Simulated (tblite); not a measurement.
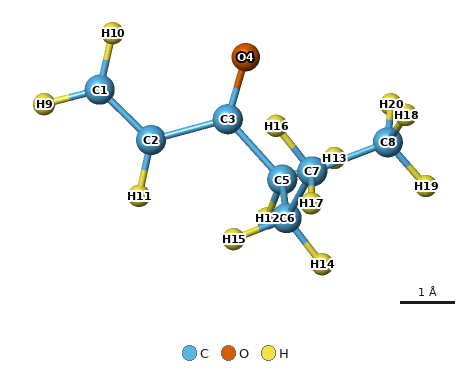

Figure 1. The structure as given in the input (ball-and-stick view, seen at a tilt; atoms are numbered from 1 in the order of the input). Bond lengths as drawn: C–C 1.35 to 1.53 Å, C–H 1.08 to 1.10 Å and C–O 1.22 Å.

## Run report: C$_{7}$H$_{12}$O, geometry relaxation (part 1 of 2)

- system: C$_{7}$H$_{12}$O, SMILES C=CC(=O)CCCC
- method: GFN2-xTB geometry optimisation, gas phase (tblite 0.8.0)

## Input
```
{"job": {"xc": "GFN2-xTB", "basis": "xTB", "kind": "relax"}, "charge": 0, "multiplicity": 1}
C      3.243900     1.228800    -0.430000
C      2.282500     0.364600    -0.803400
C      1.309900    -0.162100     0.201700
O      1.327500     0.201200     1.366800
C      0.255200    -1.129100    -0.309600
C     -0.917200    -0.419000    -0.999500
C     -1.734700     0.497600    -0.086800
C     -2.404000    -0.235800     1.068800
H      3.957400     1.607100    -1.148100
H      3.312600     1.585600     0.599700
H      2.203900     0.006500    -1.816500
H      0.734600    -1.813400    -1.025600
H     -0.085000    -1.752800     0.525900
H     -1.570700    -1.176900    -1.435400
H     -0.539500     0.192400    -1.831200
H     -1.110900     1.300100     0.329400
H     -2.510100     0.981200    -0.686000
H     -3.066400     0.437600     1.614400
H     -3.021500    -1.067300     0.701200
H     -1.672600    -0.635500     1.779700
```

The first line tells a small driver script what to run in tblite; the rest is the geometry in Å.

Command:
```bash
OMP_NUM_THREADS=1 python <driver script> task.json out
```

## Output
```
step      E/eV     max force
  0    -683.77175    1.044
  1    -683.79506    0.747
  2    -683.80809    0.255
  3    -683.81379    0.312
  4    -683.81738    0.294
  5    -683.81945    0.156
  6    -683.82149    0.136
  7    -683.82282    0.092
  8    -683.82382    0.075
  9    -683.82460    0.073
 10    -683.82528    0.064
 11    -683.82602    0.077
 12    -683.82687    0.083
 13    -683.82772    0.075
 14    -683.82845    0.079
 15    -683.82907    0.064
 16    -683.82961    0.054
 17    -683.83007    0.065
 18    -683.83048    0.073
 19    -683.83090    0.063
 20    -683.83139    0.062
 21    -683.83191    0.063
 22    -683.83233    0.046
 23    -683.83262    0.045
 24    -683.83285    0.043
 25    -683.83307    0.040
 26    -683.83328    0.036
 27    -683.83328    0.036
 28    -683.83337    0.024
 29    -683.83348    0.048
 30    -683.83352    0.028
 31    -683.83358    0.036
 32    -683.83369    0.039
 33    -683.83375    0.025
 34    -683.83384    0.033
 35    -683.83394    0.047
 36    -683.83407    0.045
 37    -683.83421    0.029
 38    -683.83439    0.031
 39    -683.83461    0.051
 40    -683.83484    0.056
 41    -683.83506    0.040
 42    -683.83529    0.039
 43    -683.83553    0.052
 44    -683.83579    0.057
 45    -683.83604    0.046
 46    -683.83629    0.037
 47    -683.83662    0.046
 48    -683.83704    0.057
 49    -683.83749    0.049
 50    -683.83787    0.049
 51    -683.83822    0.049
 52    -683.83857    0.042
 53    -683.83892    0.062
 54    -683.83923    0.059
 55    -683.83943    0.052
 56    -683.83955    0.021
 57    -683.83962    0.020
 58    -683.83970    0.027
 59    -683.83982    0.040
 60    -683.83992    0.037
 61    -683.84008    0.030
 62    -683.84024    0.033
 63    -683.84038    0.040
 64    -683.84048    0.028
 65    -683.84055    0.016
 66    -683.84061    0.018
 67    -683.84066    0.031
 68    -683.84071    0.027
 69    -683.84074    0.015
 70    -683.84078    0.017
 71    -683.84083    0.028
 72    -683.84089    0.034
 73    -683.84096    0.027
 74    -683.84103    0.022
 75    -683.84111    0.022
 76    -683.84122    0.045
 77    -683.84137    0.057
 78    -683.84156    0.050
 79    -683.84174    0.034
 80    -683.84190    0.033
 81    -683.84203    0.040
 82    -683.84216    0.041
 83    -683.84229    0.035
 84    -683.84242    0.031
 85    -683.84254    0.052
 86    -683.84263    0.027
 87    -683.84271    0.025
 88    -683.84278    0.033
 89    -683.84284    0.035
 90    -683.84291    0.036
 91    -683.84297    0.024
 92    -683.84305    0.024
 93    -683.84316    0.047
 94    -683.84329    0.040
 95    -683.84340    0.038
 96    -683.84348    0.019
 97    -683.84355    0.020
 98    -683.84362    0.033
 99    -683.84370    0.029
100    -683.84376    0.016
101    -683.84381    0.016
102    -683.84386    0.024
103    -683.84390    0.031
104    -683.84394    0.015
105    -683.84396    0.009
106    -683.84398    0.011
107    -683.84401    0.017
108    -683.84404    0.017
109    -683.84407    0.014
110    -683.84410    0.016
111    -683.84414    0.018
112    -683.84418    0.023
113    -683.84423    0.017
114    -683.84430    0.018
115    -683.84437    0.020
116    -683.84445    0.028
117    -683.84453    0.032
118    -683.84464    0.024
119    -683.84475    0.024
120    -683.84485    0.026
121    -683.84494    0.026
122    -683.84503    0.036
123    -683.84513    0.026
124    -683.84522    0.034
125    -683.84529    0.020
126    -683.84534    0.018
127    -683.84540    0.022
128    -683.84551    0.026
129    -683.84563    0.027
130    -683.84574    0.027
131    -683.84582    0.030
132    -683.84591    0.034
133    -683.84602    0.030
134    -683.84615    0.026
135    -683.84626    0.028
136    -683.84633    0.023
137    -683.84639    0.017
138    -683.84643    0.024
139    -683.84646    0.019
140    -683.84649    0.016
141    -683.84651    0.009
142    -683.84653    0.011
143    -683.84655    0.015
144    -683.84658    0.013
145    -683.84660    0.011
146    -683.84661    0.009
147    -683.84662    0.009
148    -683.84663    0.007
149    -683.84664    0.006
150    -683.84665    0.006
151    -683.84666    0.006
152    -683.84666    0.006
153    -683.84666    0.006
154    -683.84667    0.006
155    -683.84668    0.008
156    -683.84669    0.011
157    -683.84670    0.008
158    -683.84671    0.008
159    -683.84673    0.009
160    -683.84675    0.013
161    -683.84679    0.016
162    -683.84682    0.013
163    -683.84687    0.014
164    -683.84694    0.019
165    -683.84702    0.033
166    -683.84710    0.035
167    -683.84717    0.022
168    -683.84721    0.013
169    -683.84725    0.014
170    -683.84730    0.026
171    -683.84734    0.021
172    -683.84737    0.012
173    -683.84739    0.013
174    -683.84740    0.012
175    -683.84742    0.010
176    -683.84743    0.004
177    -683.84743    0.004
```

## Trajectory as extended XYZ (Å, eV, eV/Å), 12 frames, from step=0 to step=177
```
20
Properties=species:S:1:pos:R:3:forces:R:3 step=0 energy=-683.77175
C     3.2439    1.2288   -0.4300   -0.6540  -0.4550  -0.1900
C     2.2825    0.3646   -0.8034    0.4200   0.4230   0.8570
C     1.3099   -0.1621    0.2017   -0.1570   0.5060   0.4550
O     1.3275    0.2012    1.3668    0.0940  -0.2640  -0.7090
C     0.2552   -1.1291   -0.3096    0.4690  -0.3820  -0.0920
C    -0.9172   -0.4190   -0.9995    0.1030   0.2870  -0.1020
C    -1.7347    0.4976   -0.0868    0.0190   0.0950   0.2710
C    -2.4040   -0.2358    1.0688   -0.2070  -0.3540   0.1590
H     3.9574    1.6071   -1.1481   -0.0410   0.0020   0.1630
H     3.3126    1.5856    0.5997   -0.0620  -0.2280  -0.4600
H     2.2039    0.0065   -1.8165   -0.0370  -0.0160  -0.0410
H     0.7346   -1.8134   -1.0256   -0.1080   0.1890  -0.0020
H    -0.0850   -1.7528    0.5259   -0.1070   0.2990  -0.0810
H    -1.5707   -1.1769   -1.4354   -0.0480  -0.0430   0.0800
H    -0.5395    0.1924   -1.8312    0.0600  -0.1320   0.1270
H    -1.1109    1.3001    0.3294    0.0450  -0.2240  -0.1370
H    -2.5101    0.9812   -0.6860    0.0100  -0.0370  -0.0730
H    -3.0664    0.4376    1.6144    0.1170  -0.0080  -0.0430
H    -3.0215   -1.0673    0.7012    0.2260   0.1900   0.0540
H    -1.6726   -0.6355    1.7797   -0.1440   0.1510  -0.2380
20
Properties=species:S:1:pos:R:3:forces:R:3 step=16 energy=-683.82961
C     3.2084    1.2154   -0.4461    0.0040   0.0220   0.0080
C     2.2452    0.3679   -0.7845    0.0050   0.0190  -0.0250
C     1.2836   -0.1366    0.2228    0.0260   0.0080  -0.0250
O     1.3189    0.2107    1.3817   -0.0500  -0.0190   0.0090
C     0.2669   -1.1218   -0.3088    0.0340  -0.0110   0.0280
C    -0.9021   -0.4112   -1.0059    0.0080  -0.0180   0.0100
C    -1.7122    0.4967   -0.0812   -0.0130   0.0010   0.0190
C    -2.3934   -0.2473    1.0627   -0.0080   0.0090  -0.0010
H     3.9380    1.5914   -1.1439   -0.0320  -0.0160  -0.0050
H     3.2809    1.5549    0.5753    0.0170   0.0040  -0.0020
H     2.1373   -0.0022   -1.7941   -0.0030   0.0200  -0.0050
H     0.7536   -1.7840   -1.0274    0.0030  -0.0240   0.0060
H    -0.1107   -1.7167    0.5215   -0.0300  -0.0200   0.0150
H    -1.5575   -1.1784   -1.4238   -0.0440  -0.0040  -0.0010
H    -0.5215    0.1856   -1.8381    0.0440   0.0100  -0.0010
H    -1.0629    1.2690    0.3349    0.0260  -0.0040  -0.0010
H    -2.4736    0.9957   -0.6861   -0.0080   0.0080   0.0090
H    -3.0507    0.4308    1.6027    0.0060  -0.0140   0.0020
H    -2.9919   -1.0754    0.6865    0.0210   0.0090  -0.0140
H    -1.6617   -0.6340    1.7676   -0.0060   0.0180  -0.0280
20
Properties=species:S:1:pos:R:3:forces:R:3 step=32 energy=-683.83369
C     3.1919    1.2197   -0.4479   -0.0100  -0.0110  -0.0060
C     2.2205    0.3785   -0.7801    0.0050   0.0040   0.0040
C     1.2699   -0.1405    0.2308    0.0060  -0.0060  -0.0380
O     1.2925    0.2124    1.3880    0.0060  -0.0050   0.0300
C     0.2640   -1.1379   -0.2992   -0.0040   0.0060   0.0000
C    -0.8929   -0.4157   -1.0064   -0.0050   0.0030   0.0010
C    -1.6921    0.5028   -0.0812   -0.0020   0.0050   0.0020
C    -2.3819   -0.2453    1.0538    0.0030   0.0000   0.0020
H     3.9089    1.5922   -1.1601   -0.0140   0.0130   0.0050
H     3.2888    1.5523    0.5736    0.0020  -0.0060  -0.0090
H     2.0996    0.0222   -1.7936   -0.0020   0.0100   0.0080
H     0.7538   -1.8061   -1.0099    0.0050  -0.0090   0.0020
H    -0.1253   -1.7264    0.5308   -0.0020  -0.0050   0.0030
H    -1.5625   -1.1696   -1.4277    0.0010  -0.0060   0.0020
H    -0.4955    0.1759   -1.8350    0.0120   0.0010   0.0020
H    -1.0306    1.2617    0.3406    0.0070   0.0000   0.0020
H    -2.4463    1.0177   -0.6816    0.0020  -0.0030  -0.0060
H    -3.0472    0.4236    1.5943   -0.0070   0.0030  -0.0100
H    -2.9681   -1.0763    0.6662   -0.0120   0.0050  -0.0030
H    -1.6527   -0.6307    1.7604    0.0090   0.0020   0.0100
20
Properties=species:S:1:pos:R:3:forces:R:3 step=48 energy=-683.83704
C     3.1567    1.2428   -0.4538   -0.0030  -0.0070   0.0020
C     2.1945    0.3906   -0.7832   -0.0100   0.0260  -0.0070
C     1.2968   -0.1892    0.2429    0.0080  -0.0200  -0.0200
O     1.3774    0.1052    1.4136   -0.0080  -0.0100   0.0560
C     0.2696   -1.1671   -0.2838   -0.0170   0.0120  -0.0020
C    -0.8731   -0.4310   -0.9997   -0.0060   0.0120  -0.0030
C    -1.6724    0.5042   -0.0882    0.0170  -0.0130  -0.0040
C    -2.3927   -0.2190    1.0461    0.0210   0.0120  -0.0260
H     3.8204    1.6828   -1.1780    0.0170  -0.0110  -0.0110
H     3.2997    1.5172    0.5785   -0.0100   0.0270   0.0240
H     2.0391    0.0867   -1.8078   -0.0380  -0.0180  -0.0180
H     0.7539   -1.8475   -0.9876   -0.0080   0.0090  -0.0140
H    -0.1293   -1.7486    0.5469   -0.0030   0.0110   0.0160
H    -1.5480   -1.1739   -1.4324    0.0080  -0.0060   0.0260
H    -0.4571    0.1567   -1.8219   -0.0070   0.0010  -0.0100
H    -1.0026    1.2568    0.3342   -0.0160  -0.0120  -0.0020
H    -2.4111    1.0249   -0.7052    0.0340  -0.0160   0.0240
H    -3.0635    0.4679    1.5582    0.0160  -0.0190  -0.0120
H    -2.9806   -1.0505    0.6602    0.0110   0.0200   0.0060
H    -1.6829   -0.5986    1.7767   -0.0060   0.0030  -0.0240
20
Properties=species:S:1:pos:R:3:forces:R:3 step=64 energy=-683.84048
C     3.1123    1.2704   -0.4549   -0.0070  -0.0010  -0.0040
C     2.1489    0.4153   -0.7730   -0.0040  -0.0100   0.0020
C     1.3145   -0.2324    0.2650   -0.0070   0.0100   0.0250
O     1.4626   -0.0192    1.4473   -0.0110  -0.0040  -0.0040
C     0.2695   -1.1880   -0.2676    0.0010  -0.0010   0.0050
C    -0.8571   -0.4466   -0.9996   -0.0010  -0.0010   0.0090
C    -1.6387    0.5125   -0.1000    0.0020   0.0000  -0.0010
C    -2.3848   -0.1945    1.0259    0.0050   0.0000  -0.0030
H     3.7380    1.7420   -1.1935    0.0030   0.0070   0.0030
H     3.2954    1.5160    0.5792   -0.0070  -0.0010  -0.0040
H     1.9465    0.1440   -1.7991    0.0120   0.0090  -0.0100
H     0.7543   -1.8789   -0.9615   -0.0110   0.0020  -0.0110
H    -0.1437   -1.7597    0.5631    0.0060  -0.0030   0.0060
H    -1.5454   -1.1889   -1.4115    0.0060   0.0080  -0.0090
H    -0.4374    0.1199   -1.8347   -0.0070  -0.0140   0.0030
H    -0.9571    1.2506    0.3280    0.0080  -0.0040  -0.0100
H    -2.3602    1.0480   -0.7227    0.0100   0.0040  -0.0010
H    -3.0535    0.5019    1.5264    0.0060  -0.0060   0.0020
H    -2.9776   -1.0181    0.6323   -0.0090   0.0060   0.0090
H    -1.6918   -0.5837    1.7666    0.0040  -0.0020  -0.0050
```

Cost: the GFN2-xTB geometry optimisation behind this (20 atoms in its input) took 1.8 s of wall time on one thread of Intel Xeon at 2.7 GHz. The host was shared with other jobs.
